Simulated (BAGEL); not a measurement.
**B2H2S2O (SMILES SB1OBS1): levels of theory compared**

Wanted: a comparison of 4 runs (B3LYP/6-31G*, B3LYP/cc-pVDZ, PBE0/cc-pVDZ, RI-MP2/cc-pVDZ) of B2H2S2O. 

Program for the calculation: BAGEL 1.2.2.

2 further runs of the same task are left out: 2 set aside as unsound or not needed.

## (1) Starting point

B2H2S2O: 7 atoms, total charge 0, spin state singlet. SMILES: `SB1OBS1`. The shape is that of a PBE0-D4/def2-TZVP optimisation. This is one conformer, not always the lowest.

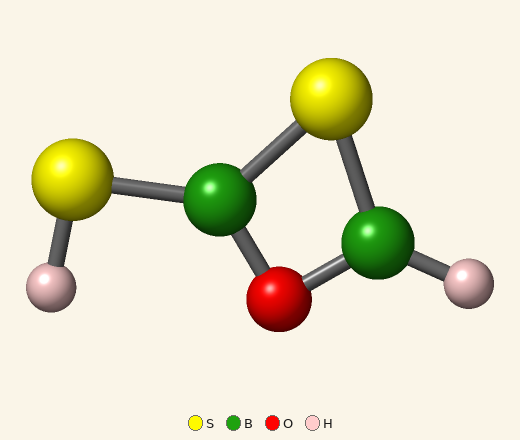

The structure, seen from a chosen angle (sulfur yellow, boron green, oxygen red, hydrogen pink).

## (2) A single-point energy at B3LYP/6-31G(d) (density fitting with qzvpp-jkfit, spherical functions) (run 1)

File input.json:

```json
{ "bagel": [

{
  "title": "molecule",
  "basis": "6-31gs.json",
  "df_basis": "qzvpp-jkfit",
  "angstrom": "true",
  "geometry": [
    { "atom": "S", "xyz": [      -1.594700,       0.794600,       1.402500 ] },
    { "atom": "B", "xyz": [      -0.211900,       0.312100,       0.389500 ] },
    { "atom": "O", "xyz": [      -0.181400,      -0.697300,      -0.571400 ] },
    { "atom": "B", "xyz": [       1.146800,      -0.395600,      -0.834200 ] },
    { "atom": "S", "xyz": [       1.501400,       0.981700,       0.321000 ] },
    { "atom": "H", "xyz": [      -2.432400,      -0.120800,       0.882800 ] },
    { "atom": "H", "xyz": [       1.833600,      -0.942500,      -1.636000 ] }
  ]
},

{ "title": "ks", "xc_func": "b3lyp" },

{ "title": "print", "file": "orbitals.molden", "orbitals": "true" }

]}
```

The basis set 6-31G* is read from a file made from the Basis Set Exchange's data (not shown).

Launch:

```console
$ BAGEL_NUM_THREADS=1 BAGEL input.json > input.out
```

Standard output:

```text
* using 1 threads per process

  ===============================================================
  ===============================================================

  *** Geometry ***

  { "atom" : "S", "xyz" : [     -3.013546,      1.501576,      2.650341 ] },
  { "atom" : "B", "xyz" : [     -0.400433,      0.589784,      0.736048 ] },
  { "atom" : "O", "xyz" : [     -0.342796,     -1.317706,     -1.079790 ] },
  { "atom" : "B", "xyz" : [      2.167138,     -0.747576,     -1.576410 ] },
  { "atom" : "S", "xyz" : [      2.837235,      1.855144,      0.606602 ] },
  { "atom" : "H", "xyz" : [     -4.596570,     -0.228279,      1.668250 ] },
  { "atom" : "H", "xyz" : [      3.465002,     -1.781067,     -3.091592 ] },

  Number of auxiliary basis functions:      519

  Since a DF basis is specified, we compute 2- and 3-index integrals:
    o Being stored without compression. Storage requirement is 0.028 GB

  Number of basis functions:       82
  Number of electrons      :       52

    * METHOD: MOLECULE                             0.29

  *** Kohn-Sham DFT ***

    * Removing 13966 points whose weight is below 1.00e-10
    * Grid points: 90376

  === Nuclear Repulsion ===
   231.6052928254

       - DIIS with orbital gradients will be used.

  === KS iteration (b3lyp / 6-31gs.json) ===
      0       -899.69216833          0.12794644           0.43
      1       -888.66206421          0.16790216           0.43
      2       -892.48898987          0.15490004           0.36
      3       -917.73908465          0.06162296           0.37
      4       -909.82464874          0.10814841           0.37
      5       -922.44705589          0.02051517           0.37
      6       -922.55527945          0.01389959           0.37
      7       -922.63946018          0.00279327           0.38
      8       -922.64287287          0.00231712           0.37
      9       -922.64580079          0.00026924           0.36
     10       -922.64584509          0.00005669           0.36
     11       -922.64584697          0.00001952           0.36
     12       -922.64584720          0.00000824           0.37
     13       -922.64584725          0.00000201           0.37
     14       -922.64584725          0.00000194           0.37
     15       -922.64584725          0.00000051           0.37
     16       -922.64584725          0.00000013           0.37
     17       -922.64584725          0.00000004           0.38
     18       -922.64584725          0.00000002           0.37
     19       -922.64584725          0.00000001           0.37
    * SCF iteration converged.

    * Permanent dipole moment:
           (    0.361764,     0.318253,     0.152608) a.u.

    * METHOD: KS                                   7.96

    * METHOD: PRINT                                0.01

  ===============================================================
```

Wall time 8.7 s (1 thread of Intel Xeon Platinum 8488C (Sapphire Rapids), shared host); peak memory 0.39 GiB.

## (3) The energy at B3LYP/cc-pVDZ (density fitting with qzvpp-jkfit) (run 2)

Changes to input.json since step 2:

```diff
@@ -4,5 +4,5 @@
   "title": "molecule",
-  "basis": "6-31gs.json",
+  "basis": "cc-pvdz.json",
   "df_basis": "qzvpp-jkfit",
-  "angstrom": "true",
+  "angstrom": true,
   "geometry": [
@@ -20,3 +20,3 @@
 
-{ "title": "print", "file": "orbitals.molden", "orbitals": "true" }
+{ "title": "print", "file": "orbitals.molden", "orbitals": true }
```

The basis set cc-pVDZ is read from a file made from the Basis Set Exchange's data (not shown).

Launch:

```console
$ BAGEL_NUM_THREADS=1 BAGEL input.json > input.out
```

Standard output:

```text
* using 1 threads per process

  ===============================================================
  ===============================================================

  *** Geometry ***

  { "atom" : "S", "xyz" : [     -3.013546,      1.501576,      2.650341 ] },
  { "atom" : "B", "xyz" : [     -0.400433,      0.589784,      0.736048 ] },
  { "atom" : "O", "xyz" : [     -0.342796,     -1.317706,     -1.079790 ] },
  { "atom" : "B", "xyz" : [      2.167138,     -0.747576,     -1.576410 ] },
  { "atom" : "S", "xyz" : [      2.837235,      1.855144,      0.606602 ] },
  { "atom" : "H", "xyz" : [     -4.596570,     -0.228279,      1.668250 ] },
  { "atom" : "H", "xyz" : [      3.465002,     -1.781067,     -3.091592 ] },

  Number of auxiliary basis functions:      519

  Since a DF basis is specified, we compute 2- and 3-index integrals:
    o Being stored without compression. Storage requirement is 0.032 GB

  Number of basis functions:       88
  Number of electrons      :       52

    * METHOD: MOLECULE                             0.32

  *** Kohn-Sham DFT ***

    * Removing 13966 points whose weight is below 1.00e-10
    * Grid points: 90376

  === Nuclear Repulsion ===
   231.6052928254

       - DIIS with orbital gradients will be used.

  === KS iteration (b3lyp / cc-pvdz.json) ===
      0       -901.70086317          0.08112063           0.48
      1       -881.59456089          0.18498076           0.46
      2       -896.82451712          0.11254412           0.38
      3       -876.36124858          0.17861478           0.38
      4       -920.44575893          0.06447669           0.40
      5       -921.91868745          0.03419833           0.38
      6       -922.47294311          0.01976611           0.38
      7       -922.66160347          0.00725551           0.42
      8       -922.69638129          0.00231579           0.38
      9       -922.70119658          0.00051119           0.38
     10       -922.70140449          0.00018991           0.38
     11       -922.70143027          0.00006061           0.39
     12       -922.70143283          0.00001623           0.38
     13       -922.70143292          0.00001074           0.38
     14       -922.70143300          0.00000145           0.38
     15       -922.70143300          0.00000073           0.38
     16       -922.70143300          0.00000045           0.39
     17       -922.70143300          0.00000016           0.38
     18       -922.70143300          0.00000005           0.38
     19       -922.70143300          0.00000002           0.37
     20       -922.70143300          0.00000000           0.38
    * SCF iteration converged.

    * Permanent dipole moment:
           (    0.353749,     0.238089,     0.080608) a.u.

    * METHOD: KS                                   8.82

    * METHOD: PRINT                                0.01

  ===============================================================
```

It took 9.6 s on 1 thread of Intel Xeon Platinum 8488C (Sapphire Rapids), shared host; peak memory 0.4 GiB.

Run 3 isn't shown in full; the table further down has it.

## (4) A single-point energy at RI-MP2/cc-pVDZ (density fitting with qzvpp-jkfit) (run 4)

File input.json:

```json
{ "bagel" : [

{
  "title" : "molecule",
  "basis" : "cc-pvdz.json",
  "df_basis" : "qzvpp-jkfit",
  "angstrom" : true,
  "geometry" : [
    { "atom" : "S", "xyz" : [   -1.594700,    0.794600,    1.402500 ] },
    { "atom" : "B", "xyz" : [   -0.211900,    0.312100,    0.389500 ] },
    { "atom" : "O", "xyz" : [   -0.181400,   -0.697300,   -0.571400 ] },
    { "atom" : "B", "xyz" : [    1.146800,   -0.395600,   -0.834200 ] },
    { "atom" : "S", "xyz" : [    1.501400,    0.981700,    0.321000 ] },
    { "atom" : "H", "xyz" : [   -2.432400,   -0.120800,    0.882800 ] },
    { "atom" : "H", "xyz" : [    1.833600,   -0.942500,   -1.636000 ] }
  ]
},
{
  "title" : "hf"
},
{
  "title" : "mp2",
  "ncore" : 13
}

]}
```

The basis set cc-pVDZ is read from a file made from the Basis Set Exchange's data (not shown).

Launch:

```console
$ BAGEL_NUM_THREADS=1 BAGEL input.json > input.out
```

Standard output:

```text
* using 1 threads per process

  ===============================================================
  ===============================================================

  *** Geometry ***

  { "atom" : "S", "xyz" : [     -3.013546,      1.501576,      2.650341 ] },
  { "atom" : "B", "xyz" : [     -0.400433,      0.589784,      0.736048 ] },
  { "atom" : "O", "xyz" : [     -0.342796,     -1.317706,     -1.079790 ] },
  { "atom" : "B", "xyz" : [      2.167138,     -0.747576,     -1.576410 ] },
  { "atom" : "S", "xyz" : [      2.837235,      1.855144,      0.606602 ] },
  { "atom" : "H", "xyz" : [     -4.596570,     -0.228279,      1.668250 ] },
  { "atom" : "H", "xyz" : [      3.465002,     -1.781067,     -3.091592 ] },

  Number of auxiliary basis functions:      519

  Since a DF basis is specified, we compute 2- and 3-index integrals:
    o Being stored without compression. Storage requirement is 0.032 GB

  Number of basis functions:       88
  Number of electrons      :       52

    * METHOD: MOLECULE                             0.29

  *** RHF ***

  === Nuclear Repulsion ===
   231.6052928254

      * DIIS with orbital gradients will be used.

  === RHF iteration (cc-pvdz.json) ===
      0       -920.41304099          0.01419060           0.09
      1       -920.52893285          0.01145141           0.08
      2       -920.61777093          0.00157121           0.08
      3       -920.62042653          0.00031849           0.08
      4       -920.62052534          0.00010146           0.08
      5       -920.62054095          0.00002925           0.09
      6       -920.62054221          0.00001149           0.09
      7       -920.62054238          0.00000542           0.08
      8       -920.62054242          0.00000229           0.08
      9       -920.62054242          0.00000050           0.08
     10       -920.62054242          0.00000014           0.08
     11       -920.62054242          0.00000005           0.08
     12       -920.62054242          0.00000002           0.08
     13       -920.62054242          0.00000001           0.08
    * SCF iteration converged.

    * Permanent dipole moment:
           (    0.242130,     0.329894,     0.212521) a.u.

    * METHOD: HF                                   1.38

  *** RHF ***

  === Nuclear Repulsion ===
   231.6052928254

      * DIIS with orbital gradients will be used.

  === RHF iteration (cc-pvdz.json) ===
      0       -920.62054242          0.00000000           0.08
    * SCF iteration converged.

    * Permanent dipole moment:
           (    0.242131,     0.329895,     0.212521) a.u.

  === DF-MP2 calculation ===

    * freezing 13 orbitals
    * 3-index integral transformation done
    * assembly done

      MP2 correlation energy:   -0.6004923877      0.04

      MP2 total energy:       -921.2210348104

    * METHOD: MP2                                  0.22

  ===============================================================
```

Wall time 2.2 s (1 thread of Intel Xeon Platinum 8488C (Sapphire Rapids), shared host); peak memory 0.14 GiB.

## (5) The series

| run | level | frozen core orbitals | energy (Eh) | dipole moment (D) | HOMO energy (eV) | LUMO energy (eV) | wall time |
| --- | --- | --- | --- | --- | --- | --- | --- |
| 1 | B3LYP/6-31G* (density fitting with qzvpp-jkfit, spherical functions) | – | -922.645847 | 1.28 | -7.51 | -1.24 | 8.7 s |
| 2 | B3LYP/cc-pVDZ (density fitting with qzvpp-jkfit) | – | -922.701433 | 1.10 | -7.47 | -1.32 | 9.6 s |
| 3 | PBE0/cc-pVDZ (density fitting with qzvpp-jkfit) | – | -922.244407 | 1.20 | -7.79 | -1.18 | 9.6 s |
| 4 | RI-MP2/cc-pVDZ (density fitting with qzvpp-jkfit) | 13 | -921.221035 | – | – | – | 2.2 s |

## (6) What came out

| quantity | value |
| --- | --- |
| run 4: total energy | -921.22103 Eh |
| run 4: correlation energy (13 core orbitals frozen) | -600.5 mEh |

What this shows: Over runs 1, 2, 3 the dipole moment (its size) runs from 1.10 D (B3LYP/cc-pVDZ) to 1.28 D (B3LYP/6-31G*). Over runs 1, 2, 3 the HOMO–LUMO gap runs from 6.15 eV (B3LYP/cc-pVDZ) to 6.62 eV (PBE0/cc-pVDZ). Totals of different functionals can't be ranked against each other. All runs together took 30 s, the longest 9.6 s.
